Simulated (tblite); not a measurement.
# Run report: BSi3H7F2, geometry relaxation (part 2 of 2)

The same run, continued: BSi3H7F2, SMILES F[Si](F)([SiH3])B[SiH3]; GFN2-xTB geometry optimisation, gas phase (tblite 0.8.0). 

Geometry of the input (Å):
```
Si -1.2211  0.2652  0.8946
Si -2.5572  1.5476  -0.3012
F  -1.7521  0.2630  2.5020
B  0.6070  0.9877  0.8437
Si 1.4922  0.8800  -0.8848
F  -1.2217  -1.3028  0.2970
H  -2.2116  1.4228  -1.6815
H  -3.9222  1.1360  -0.1248
H  -2.4154  2.8949  0.0637
H  1.2747  0.7686  1.7605
H  1.4382  -0.4544  -1.3791
H  0.8347  1.7577  -1.8195
H  2.8419  1.2849  -0.7514
```

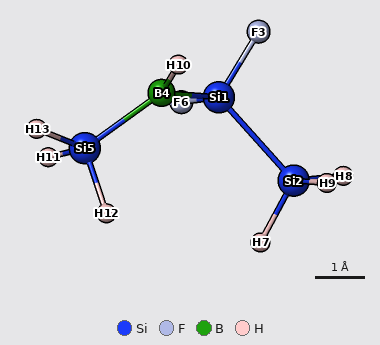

**Figure 1.** The geometry at step 88 of the log (ball-and-stick view, seen at a tilt; atoms are numbered from 1 in the order of the input).

### Trajectory as extended XYZ, continued
```
13
Properties=species:S:1:pos:R:3:forces:R:3 step=56 energy=-531.54375
Si   -1.1884    0.2029    0.8970   -0.0140   0.0080  -0.0140
Si   -2.7062    1.5476   -0.2366    0.0210   0.0180   0.0170
F    -1.7611    0.0547    2.4112    0.0150  -0.0180  -0.0130
B     0.6619    0.7593    0.7912   -0.0310   0.0040  -0.0270
Si    1.7023    0.7692   -0.8771    0.0090  -0.0370   0.0000
F    -1.4897   -1.3236    0.4345    0.0190   0.0030  -0.0150
H    -2.4159    1.4922   -1.6722   -0.0160  -0.0060  -0.0220
H    -4.1156    1.2061   -0.0404   -0.0110  -0.0130  -0.0020
H    -2.5325    2.9454    0.1776   -0.0090   0.0080   0.0050
H     1.0903    1.3581    1.7034    0.0510   0.0390   0.0460
H     1.7274   -0.4945   -1.6305   -0.0040   0.0150   0.0160
H     1.1002    1.7653   -1.7884   -0.0060  -0.0010   0.0020
H     3.1146    1.1684   -0.7505   -0.0250  -0.0210   0.0070
13
Properties=species:S:1:pos:R:3:forces:R:3 step=60 energy=-531.54604
Si   -1.1897    0.2022    0.8789    0.0100  -0.0010   0.0200
Si   -2.7221    1.5519   -0.2245   -0.0220  -0.0130  -0.0010
F    -1.7440    0.0243    2.3958   -0.0110  -0.0140   0.0120
B     0.6486    0.7958    0.7768    0.0030  -0.0100   0.0010
Si    1.7129    0.7606   -0.8741   -0.0120  -0.0330   0.0050
F    -1.4585   -1.3280    0.4085    0.0100   0.0230  -0.0290
H    -2.4483    1.4920   -1.6647   -0.0110   0.0380   0.0050
H    -4.1349    1.2206   -0.0277    0.0050  -0.0210   0.0110
H    -2.5435    2.9412    0.2180   -0.0010   0.0020  -0.0360
H     1.0637    1.4213    1.6795    0.0190   0.0230   0.0110
H     1.7220   -0.5079   -1.6162   -0.0020  -0.0200   0.0100
H     1.1524    1.7527   -1.8132   -0.0120   0.0290  -0.0060
H     3.1288    1.1245   -0.7178    0.0240  -0.0030  -0.0020
13
Properties=species:S:1:pos:R:3:forces:R:3 step=64 energy=-531.54780
Si   -1.1846    0.2187    0.8835   -0.0020   0.0140   0.0110
Si   -2.7280    1.5550   -0.2291    0.0270  -0.0070   0.0170
F    -1.7452    0.0114    2.3949   -0.0140  -0.0080  -0.0040
B     0.6610    0.7980    0.7960    0.0210   0.0210   0.0100
Si    1.7059    0.7523   -0.8682    0.0240   0.0490  -0.0200
F    -1.4248   -1.3090    0.3878   -0.0060   0.0210  -0.0210
H    -2.4511    1.4888   -1.6685   -0.0030   0.0340   0.0040
H    -4.1406    1.2219   -0.0415   -0.0080  -0.0330   0.0260
H    -2.5580    2.9496    0.2037    0.0010  -0.0170  -0.0360
H     1.0954    1.4093    1.7021   -0.0150  -0.0130  -0.0310
H     1.7061   -0.5170   -1.6094   -0.0040  -0.0060   0.0180
H     1.1250    1.7494   -1.7981    0.0240  -0.0320   0.0370
H     3.1266    1.1230   -0.7341   -0.0440  -0.0240  -0.0110
13
Properties=species:S:1:pos:R:3:forces:R:3 step=68 energy=-531.55215
Si   -1.1778    0.2221    0.8699   -0.0160   0.0230  -0.0210
Si   -2.7604    1.5493   -0.2016    0.0040   0.0150  -0.0030
F    -1.7251   -0.0585    2.3745   -0.0130  -0.0090  -0.0310
B     0.6462    0.8593    0.7754    0.0010   0.0200  -0.0090
Si    1.7265    0.7287   -0.8609    0.0410  -0.0190   0.0150
F    -1.3748   -1.2880    0.3061   -0.0120   0.0110   0.0080
H    -2.5281    1.5375   -1.6499    0.0180  -0.0230  -0.0020
H    -4.1692    1.2092    0.0102    0.0210  -0.0330   0.0350
H    -2.5801    2.9393    0.2357   -0.0120   0.0200   0.0130
H     1.0452    1.5529    1.6365   -0.0160  -0.0180  -0.0080
H     1.7026   -0.5552   -1.5768   -0.0290   0.0040   0.0180
H     1.2266    1.7301   -1.8264    0.0070  -0.0010   0.0060
H     3.1561    1.0245   -0.6735    0.0060   0.0100  -0.0210
13
Properties=species:S:1:pos:R:3:forces:R:3 step=72 energy=-531.55412
Si   -1.1774    0.2260    0.8405    0.0290  -0.0210   0.0070
Si   -2.7882    1.5521   -0.1748   -0.0320   0.0290  -0.0190
F    -1.7042   -0.1134    2.3400   -0.0090   0.0050  -0.0250
B     0.6235    0.9211    0.7378    0.0130  -0.0150   0.0190
Si    1.7610    0.7032   -0.8500   -0.0570   0.0400   0.0050
F    -1.3431   -1.2739    0.2406   -0.0100   0.0130   0.0000
H    -2.5892    1.5634   -1.6284    0.0030  -0.0110   0.0100
H    -4.1853    1.1922    0.0767    0.0140  -0.0200   0.0160
H    -2.6027    2.9332    0.2885   -0.0230   0.0200  -0.0040
H     0.9674    1.6894    1.5588    0.0030  -0.0200  -0.0210
H     1.7004   -0.5860   -1.5494   -0.0260  -0.0300   0.0060
H     1.3344    1.7088   -1.8491    0.0310  -0.0160   0.0190
H     3.1911    0.9351   -0.6120    0.0640   0.0250  -0.0120
13
Properties=species:S:1:pos:R:3:forces:R:3 step=76 energy=-531.55638
Si   -1.1745    0.2419    0.8460    0.0140   0.0000  -0.0120
Si   -2.7871    1.5617   -0.1842    0.0200  -0.0130   0.0090
F    -1.7198   -0.1166    2.3341   -0.0070   0.0260  -0.0010
B     0.6386    0.9081    0.7591    0.0170  -0.0010   0.0020
Si    1.7565    0.7017   -0.8432    0.0140   0.0060   0.0030
F    -1.3362   -1.2535    0.2351   -0.0140  -0.0130  -0.0240
H    -2.5764    1.5566   -1.6363   -0.0130  -0.0090   0.0110
H    -4.1751    1.1717    0.0745    0.0140   0.0070   0.0010
H    -2.6186    2.9511    0.2613   -0.0300   0.0030   0.0020
H     1.0061    1.6545    1.5877   -0.0050  -0.0020   0.0190
H     1.6760   -0.5901   -1.5398    0.0080   0.0070   0.0150
H     1.3037    1.7080   -1.8267    0.0080   0.0080  -0.0170
H     3.1943    0.9560   -0.6483   -0.0260  -0.0190  -0.0090
13
Properties=species:S:1:pos:R:3:forces:R:3 step=80 energy=-531.55754
Si   -1.1652    0.2468    0.8335    0.0060  -0.0180   0.0110
Si   -2.7904    1.5634   -0.1758   -0.0070   0.0050  -0.0060
F    -1.7194   -0.1295    2.3139    0.0030   0.0190   0.0060
B     0.6428    0.9271    0.7579   -0.0080   0.0140   0.0170
Si    1.7612    0.7007   -0.8410   -0.0190   0.0170   0.0080
F    -1.3221   -1.2422    0.2038   -0.0010   0.0140  -0.0120
H    -2.5968    1.5601   -1.6295   -0.0060  -0.0010  -0.0050
H    -4.1715    1.1600    0.0949   -0.0030  -0.0030   0.0040
H    -2.6411    2.9548    0.2700   -0.0110  -0.0020   0.0030
H     0.9991    1.6813    1.5860   -0.0030  -0.0240  -0.0100
H     1.6558   -0.6017   -1.5123    0.0160  -0.0030  -0.0100
H     1.3362    1.7013   -1.8434    0.0050  -0.0080   0.0000
H     3.1991    0.9291   -0.6389    0.0290  -0.0100  -0.0060
13
Properties=species:S:1:pos:R:3:forces:R:3 step=84 energy=-531.55787
Si   -1.1641    0.2465    0.8344   -0.0100   0.0230  -0.0070
Si   -2.7904    1.5645   -0.1762   -0.0030  -0.0080   0.0000
F    -1.7210   -0.1232    2.3151    0.0000   0.0020   0.0080
B     0.6446    0.9232    0.7616   -0.0020  -0.0010  -0.0250
Si    1.7628    0.7004   -0.8384    0.0170  -0.0080  -0.0020
F    -1.3257   -1.2390    0.1993   -0.0040  -0.0030  -0.0010
H    -2.5982    1.5579   -1.6303   -0.0060   0.0020   0.0000
H    -4.1704    1.1576    0.0971    0.0000  -0.0040   0.0010
H    -2.6486    2.9569    0.2685   -0.0030  -0.0030   0.0020
H     0.9990    1.6788    1.5868    0.0090  -0.0020   0.0210
H     1.6614   -0.6006   -1.5152    0.0070   0.0080   0.0030
H     1.3339    1.7009   -1.8385    0.0020   0.0010  -0.0030
H     3.2042    0.9273   -0.6450   -0.0070  -0.0060   0.0020
13
Properties=species:S:1:pos:R:3:forces:R:3 step=88 energy=-531.55811
Si   -1.1649    0.2515    0.8341    0.0070  -0.0020   0.0010
Si   -2.7903    1.5649   -0.1784   -0.0150   0.0030  -0.0040
F    -1.7233   -0.1159    2.3156    0.0110   0.0030  -0.0120
B     0.6472    0.9227    0.7629    0.0050  -0.0070   0.0120
Si    1.7639    0.7018   -0.8390   -0.0090   0.0020   0.0050
F    -1.3291   -1.2346    0.1983    0.0020   0.0170   0.0140
H    -2.5976    1.5549   -1.6322   -0.0070   0.0050  -0.0020
H    -4.1677    1.1525    0.0969   -0.0110  -0.0040  -0.0010
H    -2.6552    2.9585    0.2644    0.0000  -0.0020   0.0000
H     1.0085    1.6637    1.6003    0.0000  -0.0150  -0.0120
H     1.6634   -0.5995   -1.5145    0.0020   0.0000  -0.0030
H     1.3277    1.7021   -1.8364    0.0060  -0.0010  -0.0060
H     3.2051    0.9286   -0.6527    0.0090   0.0020   0.0080
13
Properties=species:S:1:pos:R:3:forces:R:3 step=92 energy=-531.55850
Si   -1.1628    0.2647    0.8272   -0.0160   0.0120  -0.0070
Si   -2.8045    1.5646   -0.1770    0.0090   0.0050   0.0060
F    -1.7150   -0.1186    2.3063    0.0010   0.0040   0.0110
B     0.6502    0.9321    0.7625    0.0190   0.0050   0.0220
Si    1.7692    0.6986   -0.8348    0.0260   0.0100  -0.0170
F    -1.3171   -1.2172    0.1822   -0.0020  -0.0220  -0.0040
H    -2.6167    1.5600   -1.6314   -0.0110   0.0020  -0.0050
H    -4.1775    1.1434    0.1057   -0.0110  -0.0050  -0.0030
H    -2.6718    2.9573    0.2686   -0.0080   0.0080   0.0010
H     1.0142    1.6659    1.6052    0.0020  -0.0130  -0.0190
H     1.6616   -0.6032   -1.5068   -0.0040  -0.0150  -0.0020
H     1.3438    1.6939   -1.8426    0.0120   0.0010   0.0090
H     3.2139    0.9097   -0.6458   -0.0170   0.0090   0.0070
13
Properties=species:S:1:pos:R:3:forces:R:3 step=96 energy=-531.55897
Si   -1.1653    0.2706    0.8198    0.0150  -0.0190   0.0040
Si   -2.8162    1.5650   -0.1753   -0.0060   0.0030   0.0030
F    -1.7078   -0.1097    2.3040    0.0030   0.0120   0.0010
B     0.6535    0.9316    0.7581   -0.0200  -0.0100  -0.0420
Si    1.7812    0.6994   -0.8370   -0.0180  -0.0240   0.0110
F    -1.3279   -1.2148    0.1823    0.0090   0.0030  -0.0020
H    -2.6367    1.5653   -1.6316   -0.0130   0.0030   0.0130
H    -4.1861    1.1339    0.1149    0.0130   0.0080  -0.0090
H    -2.6852    2.9566    0.2760   -0.0140   0.0010  -0.0060
H     1.0130    1.6635    1.6028    0.0180  -0.0010  -0.0010
H     1.6723   -0.6042   -1.5079   -0.0030   0.0000   0.0060
H     1.3687    1.6927   -1.8514    0.0100   0.0060   0.0160
H     3.2241    0.9013   -0.6354    0.0060   0.0180   0.0070
13
Properties=species:S:1:pos:R:3:forces:R:3 step=100 energy=-531.56011
Si   -1.1671    0.2872    0.7949   -0.0150  -0.0140   0.0020
Si   -2.8539    1.5680   -0.1631    0.0320  -0.0250   0.0210
F    -1.6806   -0.0952    2.2908    0.0100   0.0060  -0.0410
B     0.6534    0.9461    0.7295   -0.0290  -0.0080   0.0100
Si    1.8152    0.6836   -0.8326   -0.0090   0.0290  -0.0190
F    -1.3324   -1.1977    0.1541    0.0140   0.0260   0.0210
H    -2.7117    1.5877   -1.6224    0.0020  -0.0010  -0.0040
H    -4.2069    1.1048    0.1497   -0.0140   0.0070   0.0010
H    -2.7372    2.9560    0.2997   -0.0160   0.0150   0.0010
H     1.0066    1.6820    1.5740    0.0110   0.0010  -0.0080
H     1.6901   -0.6174   -1.5010    0.0130  -0.0340  -0.0090
H     1.4568    1.6811   -1.8639    0.0030   0.0030   0.0210
H     3.2551    0.8649   -0.5905   -0.0010  -0.0050   0.0040
13
Properties=species:S:1:pos:R:3:forces:R:3 step=104 energy=-531.56072
Si   -1.1685    0.2988    0.7806    0.0090   0.0100  -0.0030
Si   -2.8732    1.5685   -0.1528   -0.0230   0.0050  -0.0140
F    -1.6647   -0.0953    2.2773   -0.0130  -0.0070   0.0050
B     0.6523    0.9567    0.7175    0.0110   0.0030  -0.0080
Si    1.8300    0.6718   -0.8301   -0.0130   0.0090   0.0020
F    -1.3178   -1.1841    0.1346   -0.0030  -0.0100   0.0020
H    -2.7484    1.5958   -1.6149    0.0090   0.0000   0.0150
H    -4.2244    1.0979    0.1642    0.0160   0.0070   0.0060
H    -2.7678    2.9576    0.3135   -0.0090  -0.0070  -0.0030
H     1.0033    1.7001    1.5565    0.0070  -0.0020  -0.0070
H     1.7020   -0.6316   -1.4960    0.0060  -0.0020  -0.0020
H     1.4962    1.6772   -1.8610    0.0000  -0.0010   0.0010
H     3.2685    0.8379   -0.5700    0.0020  -0.0050   0.0060
13
Properties=species:S:1:pos:R:3:forces:R:3 step=108 energy=-531.56086
Si   -1.1691    0.3032    0.7729   -0.0030  -0.0050   0.0040
Si   -2.8835    1.5696   -0.1491    0.0080  -0.0020   0.0070
F    -1.6595   -0.0946    2.2711   -0.0070   0.0000  -0.0030
B     0.6515    0.9620    0.7081   -0.0020   0.0030   0.0030
Si    1.8381    0.6682   -0.8297    0.0080  -0.0030  -0.0030
F    -1.3201   -1.1805    0.1278    0.0020   0.0020   0.0010
H    -2.7660    1.6020   -1.6104    0.0060  -0.0010  -0.0070
H    -4.2278    1.0901    0.1777   -0.0090   0.0010   0.0050
H    -2.7825    2.9572    0.3207   -0.0070   0.0020   0.0000
H     0.9986    1.7111    1.5434    0.0070   0.0000  -0.0040
H     1.7111   -0.6365   -1.4939    0.0000   0.0050  -0.0050
H     1.5209    1.6759   -1.8629   -0.0020  -0.0020  -0.0050
H     3.2758    0.8235   -0.5564   -0.0030   0.0000   0.0060
13
Properties=species:S:1:pos:R:3:forces:R:3 step=112 energy=-531.56096
Si   -1.1687    0.3036    0.7717   -0.0040   0.0090  -0.0010
Si   -2.8862    1.5692   -0.1475    0.0040  -0.0010   0.0010
F    -1.6609   -0.0958    2.2686   -0.0050  -0.0010   0.0060
B     0.6517    0.9643    0.7059   -0.0030  -0.0070   0.0000
Si    1.8404    0.6663   -0.8297   -0.0040   0.0030  -0.0010
F    -1.3179   -1.1799    0.1261    0.0030   0.0020  -0.0020
H    -2.7675    1.6029   -1.6094    0.0010  -0.0020   0.0050
H    -4.2310    1.0910    0.1820    0.0030  -0.0010  -0.0020
H    -2.7890    2.9572    0.3227   -0.0010   0.0000   0.0000
H     1.0010    1.7155    1.5384   -0.0010   0.0010   0.0000
H     1.7132   -0.6367   -1.4962   -0.0010  -0.0030  -0.0040
H     1.5259    1.6741   -1.8638    0.0020   0.0010  -0.0040
H     3.2765    0.8195   -0.5496    0.0050   0.0000   0.0020
13
Properties=species:S:1:pos:R:3:forces:R:3 step=113 energy=-531.56097
Si   -1.1690    0.3035    0.7721   -0.0030   0.0020   0.0030
Si   -2.8859    1.5690   -0.1475   -0.0010   0.0020   0.0000
F    -1.6618   -0.0951    2.2692   -0.0030   0.0010   0.0020
B     0.6517    0.9634    0.7058   -0.0030  -0.0040   0.0010
Si    1.8405    0.6668   -0.8301   -0.0020   0.0000  -0.0020
F    -1.3187   -1.1804    0.1273    0.0030   0.0040  -0.0010
H    -2.7665    1.6026   -1.6093    0.0000  -0.0030   0.0050
H    -4.2311    1.0915    0.1817    0.0050  -0.0020  -0.0030
H    -2.7891    2.9570    0.3225    0.0000  -0.0010   0.0000
H     1.0014    1.7144    1.5384   -0.0010   0.0000   0.0000
H     1.7139   -0.6363   -1.4970    0.0000   0.0000  -0.0030
H     1.5256    1.6745   -1.8642    0.0030   0.0000  -0.0030
H     3.2768    0.8204   -0.5498    0.0020   0.0000   0.0010
```

### Results in brief

| quantity | value |
| --- | --- |
| outcome | converged |
| total energy | −531.5610 eV |
| hardware | 1 CPU thread, shared host |
| wall time | 6.5 s |
| peak memory | 0.18 GiB |

Hardware used: one thread of Intel Xeon Platinum 8488C. The machine was shared with other jobs.
